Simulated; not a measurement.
# Na on the Pd(111) surface

Na atoms on one face of a Pd(111) slab of four planes, one for every four atoms of the outermost plane. The atoms were relaxed with PBEsol. Deeper planes are drawn paler.

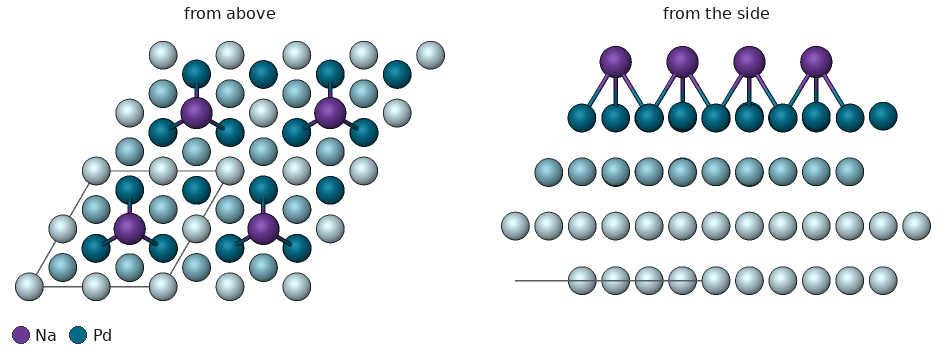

Each Na sits in a hollow between three atoms, 2.28 Å above the outermost plane of Pd, with Na–Pd distances of 2.81 Å. No atom of the second plane lies below it, which makes it the fcc hollow. Whether another site would be lower in energy isn't told by this run.

Measured cost: 2.8 min on 4 threads of Arm Neoverse V2, shared host (relaxation of atoms and DOS, PBEsol, NaPd16, 17 atoms, k-mesh 6×6×1, cutoff 420 eV).
